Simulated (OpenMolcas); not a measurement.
# Energy and gradient calculation, with input and output: CF3 (charge −1)

CF3, charge −1, computed with HF/STO-3G, RHF (OpenMolcas 26.06).

The geometry comes from this level: PBE0-D4/def2-TZVPD.

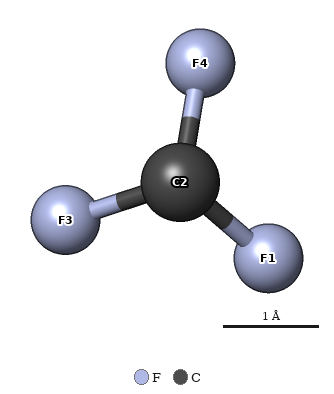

Fig. 1: The structure as given in the input (ball-and-stick view, seen on its broad side; atoms are numbered from 1 in the order of the input). Bond lengths as drawn: C–F 1.42 Å.

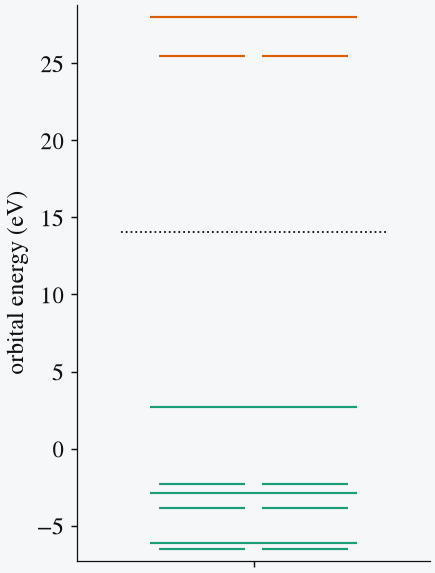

Fig. 2: Orbital energies near the frontier; the dotted line parts filled from empty levels, and levels within 0.02 eV of each other stand side by side. Highest filled 2.70 eV, lowest empty 25.45 eV, 22.75 eV apart.

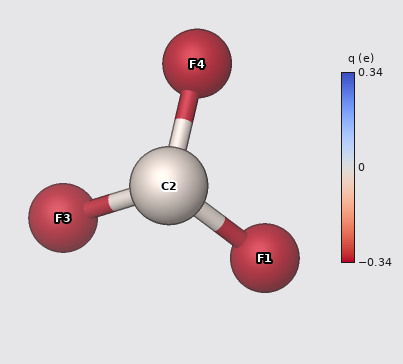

Fig. 3: Mulliken charges, as the colour of each atom (ball-and-stick view, seen on its broad side; atoms are numbered from 1 in the order of the input). By element: F −0.33 and C −0.02 e.

The input and output of the run follow.

### Input
```
&GATEWAY
BasLib=$CurrDir
Coord=input.xyz
Basis=STO-3G
Group=NoSym
&SEWARD
&SCF
Charge=-1
Thresholds=1e-10 1e-07 1e-07 1e-05
PrOrbitals=1 1
&ALASKA
```

### File input.xyz
```
4

F     -1.222100     0.038800     0.331900
C     -0.066700    -0.100500    -0.481500
F      0.670200    -1.034400     0.293700
F      0.618700     1.096100    -0.144200
```

Launch command:
```bash
export MOLCAS_MEM=1860
pymolcas test.input > test.log
```

### What the program printed
```
--- Start Module: gateway ---

                                              &GATEWAY

                       available to each process: 1.9 GB of memory, 1 thread

 Basis Set     1 Label: F.STO-3G
 Basis set is read from library:.
 basistype.tbl is not found

 Basis Set     2 Label: C.STO-3G
 Basis set is read from library:.
 basistype.tbl is not found

 Basis Set     3 Label: F.STO-3G
 Basis set is read from library:.
 basistype.tbl is not found

++    Symmetry information:
      ---------------------

                    Character Table for C1

                             E
                    a        1  x, y, xy, Rz, z, xz, Ry, yz, Rx, I
--

++    Basis set information:
      ----------------------

      Basis set label: F.STO-3G.........

      Electronic valence basis set:
      ------------------
      Associated Effective Charge   9.000000 au
      Associated Actual Charge      9.000000 au
      Nuclear Model: Point charge

      Shell  nPrim  nBasis  Cartesian Spherical Contaminant
         s       6       2        X
         p       3       1        X

      Basis set label: C.STO-3G.........

      Electronic valence basis set:
      ------------------
      Associated Effective Charge   6.000000 au
      Associated Actual Charge      6.000000 au
      Nuclear Model: Point charge

      Shell  nPrim  nBasis  Cartesian Spherical Contaminant
         s       6       2        X
         p       3       1        X

      Basis set label: F.STO-3G.........

      Electronic valence basis set:
      ------------------
      Associated Effective Charge   9.000000 au
      Associated Actual Charge      9.000000 au
      Nuclear Model: Point charge

      Shell  nPrim  nBasis  Cartesian Spherical Contaminant
         s       6       2        X
         p       3       1        X
--

++    Molecular structure info:
      -------------------------

                    ************************************************
                    **** Cartesian Coordinates / bohr, angstrom ****
                    ************************************************

     Center  Label                x              y              z                     x              y              z
        1      F1              -2.309434       0.073321       0.627200             -1.222100       0.038800       0.331900
        2      C2              -0.126045      -0.189917      -0.909903             -0.066700      -0.100500      -0.481500
        3      F3               1.266494      -1.954733       0.555013              0.670200      -1.034400       0.293700
        4      F4               1.169174       2.071329      -0.272499              0.618700       1.096100      -0.144200

                    ***************************************
                    *    InterNuclear Distances / bohr    *
                    ***************************************

               1 F1            2 C2            3 F3            4 F4
    1 F1       0.000000
    2 C2       2.683127        0.000000
    3 F3       4.111628        2.683229        0.000000
    4 F4       4.111229        2.682743        4.111377        0.000000

                    *******************************************
                    *    InterNuclear Distances / angstrom    *
                    *******************************************

               1 F1            2 C2            3 F3            4 F4
    1 F1       0.000000
    2 C2       1.419850        0.000000
    3 F3       2.175780        1.419903        0.000000
    4 F4       2.175569        1.419646        2.175647        0.000000

                    **************************************
                    *    Valence Bond Angles / degree    *
                    **************************************
                          Atom centers                 Phi
                      1 F1       2 C2       3 F3       100.03
                      1 F1       2 C2       4 F4       100.02
                      3 F3       2 C2       4 F4       100.03
--

            Nuclear Potential Energy            119.48322757 au

--- Stop Module: gateway /rc=_RC_ALL_IS_WELL_ ---

--- Start Module: seward ---

                                              &SEWARD

                       available to each process: 1.9 GB of memory, 1 thread

               SEWARD will generate:
                  Multipole Moment integrals up to order  2
                  Kinetic Energy integrals
                  Nuclear Attraction integrals (point charge)
                  One-Electron Hamiltonian integrals
                  Velocity integrals
                  Orbital angular momentum around (  0.0128   0.0193   0.0922 )
                  Velocity quadrupole around (  0.0128   0.0193   0.0922 )
                  Two-Electron Repulsion integrals

                   Integrals are discarded if absolute value <: 1.00E-14
                   Integral cutoff threshold is set to       <: 1.00E-16

            Nuclear Potential Energy            119.48322757 au

      Basis set specifications :
      Symmetry species         a
      Basis functions           20

--- Stop Module: seward /rc=_RC_ALL_IS_WELL_ ---

--- Start Module: scf ---

                                                &SCF

                       available to each process: 1.9 GB of memory, 1 thread

++    Input section:
      --------------

      Header of the integral files:

      Cartesian coordinates in angstrom:
      -----------------------------------------------------
      No.  Label        X            Y            Z
      -----------------------------------------------------
       1   F1        -1.22210000   0.03880000   0.33190000
       2   C2        -0.06670000  -0.10050000  -0.48150000
       3   F3         0.67020000  -1.03440000   0.29370000
       4   F4         0.61870000   1.09610000  -0.14420000
      -----------------------------------------------------
      Nuclear repulsion energy =  119.48322757
--

++    Orbital specifications:
      -----------------------

      Symmetry species               1
                                     a
      Frozen orbitals                0
      Aufbau                        17
      Start temperature = 0.500
      End temperature   = 0.010
      Temperature Factor= 0.460
      Deleted orbitals               0
      Total number of orbitals      20
      Number of basis functions     20
--

      Molecular charge                          -1.000

++    Optimization specifications:
      ----------------------------

      SCF Algorithm: Conventional
      Minimized density differences are used
      Number of density matrices in core                 5
      Maximum number of NDDO SCF iterations            400
      Maximum number of HF SCF iterations              400
      Threshold for SCF energy change             1.00E-10
      Threshold for density matrix                1.00E-07
      Threshold for Fock matrix                   1.00E-07
      Threshold for linear dependence             1.00E-09
      Threshold at which DIIS is turned on        1.50E-01
      Maximum depth in the DIIS procedure                5
      Maximum depth in the BFGS Hessian update          30
      Threshold at which QNR/C2DIIS is turned on  7.50E-02
      Threshold for Norm(delta) (QNR/C2DIIS)      1.00E-05
      All orbitals punched on: SCFORB
--

      Input vectors read from INPORB
      Orbital file label: *Guess orbitals

++ Convergence information
                                   SCF        iterations: Energy and convergence statistics

Iter     Tot. SCF        One-elec.       Two-elec.     Energy      Max Dij or  Max Fij      DNorm      TNorm      AccCon     Time
         Energy          Energy          Energy        Change      Delta Norm                                                in Sec.
   1  -327.038230009  -716.703227312   270.181769733   0.00E+00    3.80E-02*   1.83E-01*    9.30E+00   7.26E+01   None         0.
   2  -329.941874259  -719.454183636   270.029081808  -2.90E+00*   3.60E-01*   2.10E-01*    3.47E+00   7.25E+01   EDIIS        0.
   3  -331.029532154  -717.054909746   266.542150021  -1.09E+00*   8.88E-02*   8.91E-02*    2.01E+00   7.21E+01   EDIIS        0.
   4  -331.309998144  -717.342438469   266.549212755  -2.80E-01*   5.72E-02*   3.43E-02*    3.72E-01   7.21E+01   EDIIS        0.
   5  -331.315870026  -717.164229418   266.365131822  -5.87E-03*   1.53E-02*   1.70E-02*    1.79E-01   7.21E+01   EDIIS        0.
   6  -331.316281558  -717.178812297   266.379303169  -4.12E-04*   7.95E-03*   3.70E-03*    3.80E-02   7.21E+01   EDIIS        0.

       Fermi aufbau procedure completed!
      nOcc=   17

   7  -331.316338522  -717.170715234   266.371149142  -5.70E-05*   1.05E-03*   2.32E-03*    2.49E-03   7.21E+01   c2DIIS       0.
   8  -331.316349667  -717.169110114   266.369532877  -1.11E-05*   2.02E-04*   1.44E-04*    3.81E-04   7.21E+01   QNRc2DIIS    0.
   9  -331.316349760  -717.168435383   266.368858053  -9.28E-08*   7.57E-05*   4.68E-05*    4.98E-05   7.21E+01   QNRc2DIIS    0.
  10  -331.316349771  -717.168411057   266.368833716  -1.13E-08*   2.63E-05*   1.12E-05*    1.02E-05   7.21E+01   QNRc2DIIS    0.
  11  -331.316349772  -717.168423245   266.368845903  -9.33E-10*   1.75E-06    1.08E-06*    3.38E-03   7.21E+01   QNRc2DIIS    0.
  12  -331.316349772  -717.168422995   266.368845653  -4.66E-12    2.42E-07    8.58E-08     5.00E-04   7.21E+01   QNRc2DIIS    0.

       Convergence after  12 Iterations
--

 *****************************************************************************************************************************
 *                                             SCF/KS-DFT Program, Final results                                             *
 *                                                       Final Results                                                       *
 *****************************************************************************************************************************

::    Total SCF energy                               -331.3163497719
      One-electron energy                            -717.1684229948
      Two-electron energy                             266.3688456529
      Nuclear repulsion energy                        119.4832275699
      Kinetic energy (interpolated)                   330.4379067506
      Virial theorem                                    1.0026584209
      Total spin, S(S+1)                                0.0000000000
      Total spin, S                                     0.0000000000
      Max non-diagonal density matrix element           0.0000002683
      Max non-diagonal Fock matrix element              0.0000000586

      All orbitals with orbital energies smaller than  E(LUMO)+0.5 are printed

++    Molecular orbitals:
      -------------------

      Title: SCF orbitals

      Molecular orbitals for symmetry species 1: a

          Orbital            1         2         3         4         5         6         7         8         9        10
          Energy          -25.5177  -25.5175  -25.5174  -10.6628   -1.1949   -1.1084   -1.1084   -0.4216   -0.2394   -0.2394
          Occ. No.          2.0000    2.0000    2.0000    2.0000    2.0000    2.0000    2.0000    2.0000    2.0000    2.0000

          Orbital           11        12        13        14        15        16        17        18        19        20
          Energy           -0.2263   -0.1415   -0.1414   -0.1067   -0.0856   -0.0856    0.0993    0.9351    0.9352    1.0294
          Occ. No.          2.0000    2.0000    2.0000    2.0000    2.0000    2.0000    2.0000    0.0000    0.0000    0.0000

--

++    Molecular charges:
      ------------------

      Mulliken charges per centre and basis function type
      ---------------------------------------------------

                F1      C2      F3      F4
      1s       3.9433  3.5176  3.9433  3.9433
      2px      1.6230  0.6060  1.8224  1.8412
      2pz      1.8006  1.2774  1.8168  1.9488
      2py      1.9585  0.6227  1.7430  1.5920
      Total    9.3254  6.0237  9.3255  9.3254

      N-E     -0.3254 -0.0237 -0.3255 -0.3254

      Total electronic charge=   34.000000

      Total            charge=   -1.000000
--

++    Molecular properties:
      ---------------------

      Charge (e):
                      =   -1.0000
      Dipole Moment (debye):
      Origin of the operator (angstrom)=    0.0068    0.0102    0.0488
                   X=  1.7289E-01               Y=  2.6078E-01               Z=  1.2452E+00           Total=  1.2839E+00
      Center of Charge (angstrom)
                     X=   -0.02920249               Y=   -0.04409853               Z=   -0.21043373
      Quadrupole Moment (debye*angstrom):
      Origin of the operator (angstrom)=    0.0068    0.0102    0.0488
                  XX= -2.0910E+01              XY=  2.8089E-02              XZ=  1.3142E-01              YY= -2.0886E+01
                  YZ=  1.9800E-01              ZZ= -1.9980E+01
      In traceless form (debye*angstrom)
                  XX= -4.7680E-01              XY=  4.2134E-02              XZ=  1.9713E-01              YY= -4.4167E-01
                  YZ=  2.9699E-01              ZZ=  9.1847E-01
--

--- Stop Module: scf /rc=_RC_ALL_IS_WELL_ ---

--- Start Module: alaska ---

                                              &ALASKA

                       available to each process: 1.9 GB of memory, 1 thread

                     Threshold for contributions to the gradient: 1.000E-07

                    ********************************************
                    * Symmetry Adapted Cartesian Displacements *
                    ********************************************

           Irreducible representation : a
           Basis function(s) of irrep: x, y, xy, Rz, z, xz, Ry, yz, Rx, I

 Basis Label        Type   Center Phase
   1   F1           x         1     1
   2   F1           y         1     1
   3   F1           z         1     1
   4   C2           x         2     1
   5   C2           y         2     1
   6   C2           z         2     1
   7   F3           x         3     1
   8   F3           y         3     1
   9   F3           z         3     1
  10   F4           x         4     1
  11   F4           y         4     1
  12   F4           z         4     1

                     No automatic utilization of translational and rotational invariance of the energy is employed.

 Conventional ERI gradients!

 **************************************************
 *              Molecular gradients               *
 **************************************************

  Irreducible representation: a
 ------------------------------------------------------------------------------------------
                              X                       Y                       Z
 ------------------------------------------------------------------------------------------
  F1                6.63352952376073E-04   -9.52551753002351E-04   -4.76723643599541E-03
  C2                1.96208948625931E-03    3.02051778982415E-03    1.37760284899535E-02
  F3               -1.28558607975471E-03    1.27104091241392E-04   -4.70655923207453E-03
  F4               -1.33985635886624E-03   -2.19507012805487E-03   -4.30223282187048E-03
 ------------------------------------------------------------------------------------------

--- Stop Module: alaska /rc=_RC_ALL_IS_WELL_ ---

.##################.
.# Happy landing! #.
.##################.

    Timing: Wall=1.62 User=1.22 System=0.39
```

### Results in brief

| quantity | value |
| --- | --- |
| outcome | converged |
| total energy | −331.316350 hartree |
| basis functions | 20 |
| largest force | 0.732 eV/Å |
| HOMO | 2.70 eV |
| LUMO | 25.45 eV |
| hardware | 1 thread of Arm Neoverse V1, 24 GiB of memory available, shared host |
| wall time | 1.9 s |
| peak memory | 0.37 GiB |
